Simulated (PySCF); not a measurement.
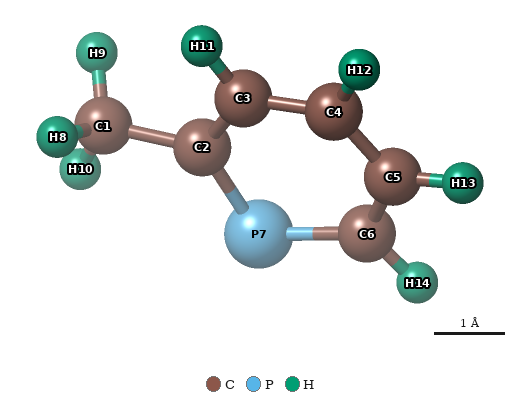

The structure as given in the input (ball-and-stick view, seen at a tilt; atoms are numbered from 1 in the order of the input). Bond lengths as drawn: C–C 1.38 to 1.50 Å, C–H 1.08 to 1.09 Å and C–P 1.73 to 1.75 Å.

## Two runs on C6H7P

System: C6H7P.
Method of run A: GIAO PBE0/pcSseg-1 NMR shielding, non-relativistic, gas phase (PySCF 2.14.0).

The geometry comes from this level: GFN2-xTB. Text and figures count atoms from 1; the logs count them from 0 in places.

## Input file, run A
```
{"job": {"kind": "nmr", "xc": "PBE0", "basis": "pcSseg-1"}, "charge": 0, "multiplicity": 1}
C      2.301122    -0.299008     0.221758
C      0.802630    -0.250783     0.122975
C      0.197519     0.920857    -0.295448
C     -1.169861     1.095441    -0.425538
C     -2.081158     0.090204    -0.143122
C     -1.706694    -1.163679     0.288301
P     -0.078329    -1.696157     0.550083
H      2.754872    -0.093836    -0.747778
H      2.661342     0.453761     0.922894
H      2.635535    -1.277237     0.561218
H      0.842103     1.758290    -0.536699
H     -1.541225     2.053926    -0.760287
H     -3.135716     0.301377    -0.267441
H     -2.482818    -1.893629     0.486921
```

The first line tells a small driver script what to run in PySCF; the rest is the geometry in Å.

Launched with:
```bash
OMP_NUM_THREADS=1 python <driver script> task.json out
```

Hardware: 1 CPU thread, shared host.

## Output (run A)
```
coarse grid: 12480 points
cycle   1  E = -573.6610247035  dE =  1.055e+00  |g| = 3.517e-01  |ddm| = 3.732e+00
cycle   2  E = -573.6496288048  dE =  1.140e-02  |g| = 4.074e-01  |ddm| = 7.906e-01
cycle   3  E = -573.6939375049  dE = -4.431e-02  |g| = 7.167e-02  |ddm| = 5.367e-01
cycle   4  E = -573.6955002192  dE = -1.563e-03  |g| = 2.699e-02  |ddm| = 1.501e-01
cycle   5  E = -573.6956922251  dE = -1.920e-04  |g| = 1.017e-02  |ddm| = 3.715e-02
cycle   6  E = -573.6957173858  dE = -2.516e-05  |g| = 2.688e-03  |ddm| = 1.135e-02
cycle   7  E = -573.6957193465  dE = -1.961e-06  |g| = 4.347e-04  |ddm| = 3.366e-03
final grid: 116784 points
cycle   8  E = -573.7380619742  dE = -2.313e-05  |g| = 8.649e-03  |ddm| = 3.307e-02
cycle   9  E = -573.7380371755  dE =  2.480e-05  |g| = 1.246e-02  |ddm| = 2.234e-02
cycle  10  E = -573.7380822650  dE = -4.509e-05  |g| = 1.452e-03  |ddm| = 1.638e-02
cycle  11  E = -573.7380829287  dE = -6.637e-07  |g| = 3.181e-04  |ddm| = 2.261e-03
cycle  12  E = -573.7380829525  dE = -2.380e-08  |g| = 1.216e-04  |ddm| = 3.993e-04
cycle  13  E = -573.7380829560  dE = -3.491e-09  |g| = 2.351e-05  |ddm| = 1.132e-04
cycle  14  E = -573.7380829562  dE = -1.573e-10  |g| = 8.564e-06  |ddm| = 4.624e-05
converged SCF energy = -573.7380829562

GIAO shielding tensors (ppm)
atom      isotropic    diamagn.    paramagn.     s11        s22        s33       span
  0 C      159.044     244.806     -85.762    140.849    150.458    185.824     44.975
  1 C        6.253     264.917    -258.664   -161.747     -2.761    183.267    345.014
  2 C       47.326     253.926    -206.600    -62.261     39.116    165.124    227.385
  3 C       52.583     255.016    -202.433    -51.790     34.381    175.158    226.948
  4 C       51.018     253.481    -202.464    -62.119     33.302    181.870    243.989
  5 C       21.248     263.554    -242.307   -144.390     29.305    178.828    323.217
  6 P       90.776     968.600    -877.824   -157.144    -52.891    482.363    639.507
  7 H       28.750      28.488       0.262     24.354     27.356     34.538     10.184
  8 H       28.751      28.493       0.259     24.356     27.356     34.543     10.187
  9 H       28.886      28.998      -0.112     24.053     29.128     33.477      9.424
 10 H       23.600      32.936      -9.336     19.339     22.894     28.567      9.227
 11 H       23.938      30.984      -7.046     20.269     24.502     27.043      6.775
 12 H       23.724      29.780      -6.056     19.856     24.395     26.920      7.065
 13 H       22.626      30.233      -7.607     19.809     20.872     27.198      7.389
```

The input of run B differs as follows (lines with − go, lines with + come):
```diff
-"xc": "PBE0"
-"basis": "pcSseg-1"
+"xc": "BHandHLYP"
+"basis": "Sadlej pVTZ"
+"pop": true
```

Predict how the results change.

The total energies belong to different models, so their difference says nothing on which is more stable or more accurate. The HOMO goes from −6.98 to −7.64 eV. The LUMO goes from −1.37 to −0.51 eV. Of all shieldings, the largest change is that of P7, by +22.2 ppm. The functional changes from PBE0 to BHandHLYP. The SCF takes 12 iterations against 14. The basis functions go from 161 to 239.

## Output (run B)
```
coarse grid: 12480 points
cycle   1  E = -574.0438624264  dE =  1.333e+00  |g| = 2.813e-01  |ddm| = 8.421e+01
cycle   2  E = -574.0643808987  dE = -2.052e-02  |g| = 1.529e-01  |ddm| = 5.472e+00
cycle   3  E = -574.0698827632  dE = -5.502e-03  |g| = 6.246e-02  |ddm| = 3.609e+00
cycle   4  E = -574.0709021703  dE = -1.019e-03  |g| = 2.163e-02  |ddm| = 8.474e-01
cycle   5  E = -574.0710478180  dE = -1.456e-04  |g| = 3.644e-03  |ddm| = 2.442e-01
cycle   6  E = -574.0710504639  dE = -2.646e-06  |g| = 2.270e-03  |ddm| = 7.276e-02
final grid: 116784 points
cycle   7  E = -574.0827128627  dE = -1.137e-05  |g| = 4.076e-03  |ddm| = 1.868e+00
cycle   8  E = -574.0827094925  dE =  3.370e-06  |g| = 5.382e-03  |ddm| = 1.802e-01
cycle   9  E = -574.0827176688  dE = -8.176e-06  |g| = 5.510e-04  |ddm| = 6.461e-02
cycle  10  E = -574.0827177498  dE = -8.099e-08  |g| = 1.381e-04  |ddm| = 7.833e-03
cycle  11  E = -574.0827177553  dE = -5.458e-09  |g| = 5.637e-05  |ddm| = 2.622e-03
cycle  12  E = -574.0827177561  dE = -8.448e-10  |g| = 8.887e-06  |ddm| = 9.956e-04
converged SCF energy = -574.0827177561

GIAO shielding tensors (ppm)
atom      isotropic    diamagn.    paramagn.     s11        s22        s33       span
  0 C      173.644     161.896      11.747    153.323    160.946    206.662     53.339
  1 C       10.953     197.166    -186.213   -164.041      3.084    193.817    357.858
  2 C       56.104     301.520    -245.416    -54.907     52.251    170.968    225.875
  3 C       62.266     205.549    -143.283    -42.100     48.241    180.658    222.758
  4 C       62.227     205.758    -143.531    -50.269     50.177    186.773    237.042
  5 C       27.792     174.281    -146.489   -144.499     41.179    186.697    331.195
  6 P      112.943    1006.304    -893.361   -113.489    -34.066    486.384    599.873
  7 H       29.378      16.672      12.706     25.213     27.956     34.966      9.753
  8 H       29.382      16.695      12.686     25.218     27.954     34.973      9.755
  9 H       29.265      17.426      11.839     24.136     30.300     33.360      9.223
 10 H       23.686      42.798     -19.112     19.520     22.470     29.068      9.548
 11 H       23.967       5.258      18.709     19.855     24.210     27.836      7.981
 12 H       23.728      31.053      -7.325     19.563     24.007     27.614      8.051
 13 H       22.689      27.919      -5.229     19.528     20.314     28.227      8.699
```

## The two runs side by side

| quantity | run A | run B |
| --- | --- | --- |
| outcome | converged | converged |
| total energy (hartree) | −573.738083 | −574.082718 |
| HOMO (eV) | −6.98 | −7.64 |
| LUMO (eV) | −1.37 | −0.51 |
| dipole moment (D) | 1.63 | 1.62 |
| shielding of C1 (ppm) | 159.0 | 173.6 |
| shielding of C2 (ppm) | 6.3 | 11.0 |
| shielding of C3 (ppm) | 47.3 | 56.1 |
| shielding of C4 (ppm) | 52.6 | 62.3 |
| shielding of C5 (ppm) | 51.0 | 62.2 |
| shielding of C6 (ppm) | 21.2 | 27.8 |
| shielding of P7 (ppm) | 90.8 | 112.9 |
| SCF iterations | 14 | 12 |
| basis functions | 161 | 239 |
| wall time (shared host) | 54 s | 1.8 min |

Hardware for the timed runs behind this: one thread of Intel Xeon at 2.5 GHz. The machines were shared with other jobs.
